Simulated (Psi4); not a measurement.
## Energy and gradient calculation of B2NH5

System: B2NH5, SMILES BNB.
Method: B3LYP/6-31G*, RKS (Psi4 1.11).

The geometry comes from this level: PBE0-D4/def2-TZVP.

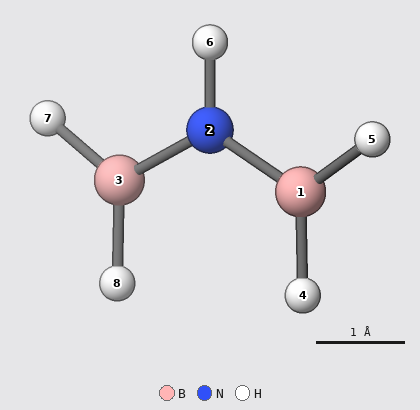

**Figure 1.** The structure as given in the input (ball-and-stick view, seen at a tilt; atoms are numbered from 1 in the order of the input).

### Key numbers

```tsv
quantity	value
outcome	converged
total energy	−107.511437 hartree
basis functions	52
largest force	0.277 eV/Å
HOMO	−8.81 eV
LUMO	−1.15 eV
dipole moment	1.36 D
hardware	1 thread of Intel Xeon (Sapphire Rapids), 16 GiB of memory available, shared host
wall time	10 s
peak memory	0.88 GiB
```

### Input file (job.py)
```python
import psi4

psi4.set_memory(1600000000)
psi4.set_num_threads(1)
psi4.set_output_file('psi4.out', False)

with open('b2h5n.xyz') as f:
    atoms = ''.join(f.readlines()[2:])
mol = psi4.geometry('0 1\n' + atoms + 'symmetry c1')

options = {'basis': '6-31G*', 'reference': 'rks', 'puream': True, 'e_convergence': 1e-09, 'd_convergence': 1e-08, 'scf_type': 'pk', 'dft_radial_points': 99, 'dft_spherical_points': 590}
psi4.set_options(options)

e_tot = psi4.gradient("b3lyp")
print('gradient / Eh bohr^-1')
print(e_tot.np.round(6))
```

### File b2h5n.xyz
```
8
B2H5N
B     -0.828200     0.654900    -0.693300
N      0.260000     0.377700     0.170800
B      0.695200    -0.910900     0.567700
H     -1.449400    -0.261400    -1.140100
H     -1.097800     1.791200    -0.954100
H      0.771000     1.169500     0.536500
H      1.631600    -1.014200     1.305600
H      0.109700    -1.864100     0.150900
```

Launched with:
```bash
python job.py
```

### Log
```
Psi4 1.11 release

gradient() will perform analytic gradient computation.

   => Loading Basis Set <=

    Name: 6-31G*
    Role: ORBITAL
    Keyword: BASIS

         ---------------------------------------------------------
                                   SCF
                              RKS Reference
                        1 Threads,   1525 MiB Core
         ---------------------------------------------------------

  ==> Geometry <==

    Molecular point group: c1
    Full point group: C1

    Geometry (in Angstrom), charge = 0, multiplicity = 1:

       Center              X                  Y                   Z               Mass
    ------------   -----------------  -----------------  -----------------  -----------------
         B           -0.880351639011     0.599124719266    -0.715388322077    11.009305360000
         N            0.207848360989     0.321924719266     0.148711677923    14.003074004430
         B            0.643048360989    -0.966675280734     0.545611677923    11.009305360000
         H           -1.501551639011    -0.317175280734    -1.162188322077     1.007825032230
         H           -1.149951639011     1.735424719266    -0.976188322077     1.007825032230
         H            0.718848360989     1.113724719266     0.514411677923     1.007825032230
         H            1.579448360989    -1.069975280734     1.283511677923     1.007825032230
         H            0.057548360989    -1.919875280734     0.128811677923     1.007825032230

  Running in c1 symmetry.

  Rotational constants: A =      1.67072  B =      0.34632  C =      0.28686 [cm^-1]
  Rotational constants: A =  50087.05709  B =  10382.50442  C =   8599.84892 [MHz]
  Nuclear repulsion =   58.239730875990219

  Charge       = 0
  Multiplicity = 1
  Electrons    = 22
  Nalpha       = 11
  Nbeta        = 11

  ==> Algorithm <==

  SCF Algorithm Type is PK.
  DIIS enabled.
  MOM disabled.
  Fractional occupation disabled.
  Guess Type is SAD.
  Energy threshold   = 1.00e-09
  Density threshold  = 1.00e-08
  Integral threshold = 1.00e-12

  ==> Primary Basis <==

  Basis Set: 6-31G*
    Blend: 6-31G*
    Number of shells: 28
    Number of basis functions: 52
    Number of Cartesian functions: 55
    Spherical Harmonics?: true
    Max angular momentum: 2

  ==> DFT Potential <==

   => LibXC <=

    Version 7.1.2

   => Composite Functional: B3LYP <=

    B3LYP Hyb-GGA Exchange-Correlation Functional

    Deriv               =              1
    GGA                 =           TRUE
    Meta                =          FALSE

    Exchange Hybrid     =           TRUE
    MP2 Hybrid          =          FALSE

   => Exchange Functionals <=

    0.0800   Slater exchange
    0.7200         Becke 88

   => Exact (HF) Exchange <=

    0.2000               HF

   => Correlation Functionals <=

    0.1900   Vosko, Wilk & Nusair (VWN5_RPA)
    0.8100   Lee, Yang & Parr

   => LibXC Density Thresholds  <==

    XC_HYB_GGA_XC_B3LYP:  1.00E-15

   => Molecular Quadrature <=

    Radial Scheme          =       TREUTLER
    Pruning Scheme         =           NONE
    Nuclear Scheme         =       TREUTLER

    Blocking Scheme        =         OCTREE
    BS radius alpha        =              1
    Pruning alpha          =              1
    Radial Points          =             99
    Spherical Points       =            590
    Total Points           =         441210
    Total Blocks           =           3133
    Max Points             =            256
    Max Functions          =             52
    Weights Tolerance      =       1.00E-15

  ==> Integral Setup <==

  Using in-core PK algorithm.
   Calculation information:
      Number of atoms:                   8
      Number of AO shells:              28
      Number of primitives:             65
      Number of atomic orbitals:        55
      Number of basis functions:        52

      Integral cutoff                 1.00e-12
      Number of threads:                 1

  Performing in-core PK
  Using 1900262 doubles for integral storage.
  We computed 81654 shell quartets total.
  Whereas there are 82621 unique shell quartets.

  ==> DiskJK: Disk-Based J/K Matrices <==

    J tasked:                  Yes
    K tasked:                  Yes
    wK tasked:                  No
    Memory [MiB]:              514
    Schwarz Cutoff:          1E-12

  Cached 100.0% of DFT collocation blocks in 0.615 [GiB].

  Minimum eigenvalue in the overlap matrix is 1.6003298124E-02.
  Reciprocal condition number of the overlap matrix is 3.3521910434E-03.
    Using symmetric orthogonalization.

  ==> Pre-Iterations <==

  SCF Guess: Superposition of Atomic Densities via on-the-fly atomic UHF (no occupation information).

   -------------------------
    Irrep   Nso     Nmo
   -------------------------
     A         52      52
   -------------------------
    Total      52      52
   -------------------------

  ==> Iterations <==

                        Total Energy        Delta E     RMS |[F,P]|

   @RKS iter SAD:  -106.78458864609304   -1.06785e+02   0.00000e+00
   @RKS iter   1:  -107.30900599769768   -5.24417e-01   1.24333e-02 DIIS/ADIIS
   @RKS iter   2:  -107.08694722248059    2.22059e-01   1.77474e-02 DIIS/ADIIS
   @RKS iter   3:  -107.50756335977684   -4.20616e-01   1.55598e-03 DIIS/ADIIS
   @RKS iter   4:  -107.51116887279369   -3.60551e-03   4.02753e-04 DIIS/ADIIS
   @RKS iter   5:  -107.51143335179145   -2.64479e-04   4.40454e-05 DIIS
   @RKS iter   6:  -107.51143666847040   -3.31668e-06   2.01067e-06 DIIS
   @RKS iter   7:  -107.51143667415593   -5.68554e-09   3.28093e-07 DIIS
   @RKS iter   8:  -107.51143667432159   -1.65656e-10   6.15545e-08 DIIS
   @RKS iter   9:  -107.51143667432896   -7.37543e-12   3.35185e-09 DIIS
  Energy and wave function converged.

  ==> Post-Iterations <==

   Electrons on quadrature grid:
      Ntotal   =   22.0000004656 ; deviation = 4.656e-07

    Orbital Energies [Eh]
    ---------------------

    Doubly Occupied:

       1A    -14.337901     2A     -6.751226     3A     -6.751208
       4A     -0.880322     5A     -0.540199     6A     -0.537285
       7A     -0.429369     8A     -0.387572     9A     -0.336551
      10A     -0.334032    11A     -0.323834

    Virtual:

      12A     -0.042191    13A      0.030591    14A      0.086144
      15A      0.165878    16A      0.178475    17A      0.197217
      18A      0.240708    19A      0.241825    20A      0.244491
      21A      0.424090    22A      0.429646    23A      0.443139
      24A      0.458618    25A      0.475707    26A      0.521501
      27A      0.573656    28A      0.782504    29A      0.789647
      30A      0.846617    31A      0.887425    32A      0.887777
      33A      0.932775    34A      0.954804    35A      1.086776
      36A      1.152059    37A      1.184195    38A      1.245681
      39A      1.282438    40A      1.286965    41A      1.394269
      42A      1.540209    43A      1.731523    44A      1.780197
      45A      1.828479    46A      1.856956    47A      1.942996
      48A      2.005922    49A      2.255160    50A      2.397953
      51A      2.615806    52A      2.744227

    Final Occupation by Irrep:
              A
    DOCC [    11 ]
    NA   [    11 ]
    NB   [    11 ]

  @RKS Final Energy:  -107.51143667432896

   => Energetics <=

    Nuclear Repulsion Energy =             58.2397308759902188
    One-Electron Energy =                -258.4077945580507958
    Two-Electron Energy =                 106.3726623507474471
    DFT Exchange-Correlation Energy =     -13.7160353430158484
    Empirical Dispersion Energy =           0.0000000000000000
    VV10 Nonlocal Energy =                  0.0000000000000000
    Total Energy =                       -107.5114366743289622

Computation Completed

Properties will be evaluated at   0.000000,   0.000000,   0.000000 [a0]

Properties computed using the SCF density matrix

 Multipole Moments:

 ------------------------------------------------------------------------------------
     Multipole            Electronic (a.u.)      Nuclear  (a.u.)        Total (a.u.)
 ------------------------------------------------------------------------------------

 L = 1.  Multiply by 2.5417464519 to convert [e a0] to [Debye]
 Dipole X            :          0.3216050           -0.0514687            0.2701363
 Dipole Y            :          0.4985364           -0.0796636            0.4188727
 Dipole Z            :          0.2303004           -0.0369311            0.1933693
 Magnitude           :                                                    0.5346211

 ------------------------------------------------------------------------------------

	total time  =          7 seconds =       0.12 minutes

         ------------------------------------------------------------
                                   SCF GRAD
         ------------------------------------------------------------

  ==> Geometry <==

    Molecular point group: c1
    Full point group: C1

    Geometry (in Angstrom), charge = 0, multiplicity = 1:

       Center              X                  Y                   Z               Mass
    ------------   -----------------  -----------------  -----------------  -----------------
         B           -0.880351639011     0.599124719266    -0.715388322077    11.009305360000
         N            0.207848360989     0.321924719266     0.148711677923    14.003074004430
         B            0.643048360989    -0.966675280734     0.545611677923    11.009305360000
         H           -1.501551639011    -0.317175280734    -1.162188322077     1.007825032230
         H           -1.149951639011     1.735424719266    -0.976188322077     1.007825032230
         H            0.718848360989     1.113724719266     0.514411677923     1.007825032230
         H            1.579448360989    -1.069975280734     1.283511677923     1.007825032230
         H            0.057548360989    -1.919875280734     0.128811677923     1.007825032230

  Nuclear repulsion =   58.239730875990219

  ==> Basis Set <==

  Basis Set: 6-31G*
    Blend: 6-31G*
    Number of shells: 28
    Number of basis functions: 52
    Number of Cartesian functions: 55
    Spherical Harmonics?: true
    Max angular momentum: 2

  ==> DirectJKGrad: Integral-Direct SCF Gradients <==

    Gradient:                    1
    J tasked:                  Yes
    K tasked:                  Yes
    wK tasked:                  No
    Integrals threads:           1
    Schwarz Cutoff:          1E-12

  ==> DFT Potential <==

   => LibXC <=

    Version 7.1.2

   => Composite Functional: B3LYP <=

    B3LYP Hyb-GGA Exchange-Correlation Functional

    Deriv               =              1
    GGA                 =           TRUE
    Meta                =          FALSE

    Exchange Hybrid     =           TRUE
    MP2 Hybrid          =          FALSE

   => Exchange Functionals <=

    0.0800   Slater exchange
    0.7200         Becke 88

   => Exact (HF) Exchange <=

    0.2000               HF

   => Correlation Functionals <=

    0.1900   Vosko, Wilk & Nusair (VWN5_RPA)
    0.8100   Lee, Yang & Parr

   => LibXC Density Thresholds  <==

    XC_HYB_GGA_XC_B3LYP:  1.00E-15

   => Molecular Quadrature <=

    Radial Scheme          =       TREUTLER
    Pruning Scheme         =           NONE
    Nuclear Scheme         =       TREUTLER

    Blocking Scheme        =         OCTREE
    BS radius alpha        =              1
    Pruning alpha          =              1
    Radial Points          =             99
    Spherical Points       =            590
    Total Points           =         441210
    Total Blocks           =           3133
    Max Points             =            256
    Max Functions          =             52
    Weights Tolerance      =       1.00E-15

  -Total Gradient:
     Atom            X                  Y                   Z
    ------   -----------------  -----------------  -----------------
       1        0.004004914154    -0.001315156398     0.003237905317
       2        0.000410418876     0.000513567246     0.000290413402
       3       -0.001872450980     0.004748886579    -0.001698129372
       4        0.000086728916    -0.000489557980     0.000074038133
       5        0.000104878325     0.000044028420     0.000064400667
       6       -0.002360973278    -0.003642196420    -0.001688499951
       7        0.000030253504     0.000140830585     0.000026816577
       8       -0.000402543870     0.000001491551    -0.000306065859

	total time  =          2 seconds =       0.03 minutes
```

### Standard output
```
gradient / Eh bohr^-1
[[ 4.005e-03 -1.315e-03  3.238e-03]
 [ 4.100e-04  5.140e-04  2.900e-04]
 [-1.872e-03  4.749e-03 -1.698e-03]
 [ 8.700e-05 -4.900e-04  7.400e-05]
 [ 1.050e-04  4.400e-05  6.400e-05]
 [-2.361e-03 -3.642e-03 -1.688e-03]
 [ 3.000e-05  1.410e-04  2.700e-05]
 [-4.030e-04  1.000e-06 -3.060e-04]]
```

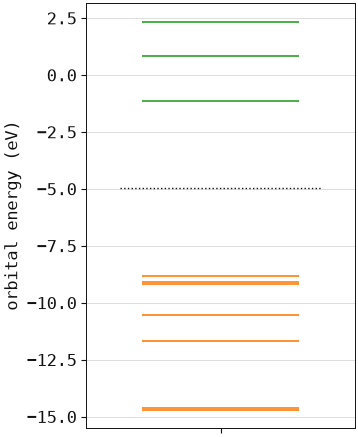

**Figure 2.** Orbital energies near the frontier; the dotted line parts filled from empty levels, and levels within 0.02 eV of each other stand side by side. Highest filled −8.81 eV, lowest empty −1.15 eV, 7.66 eV apart.
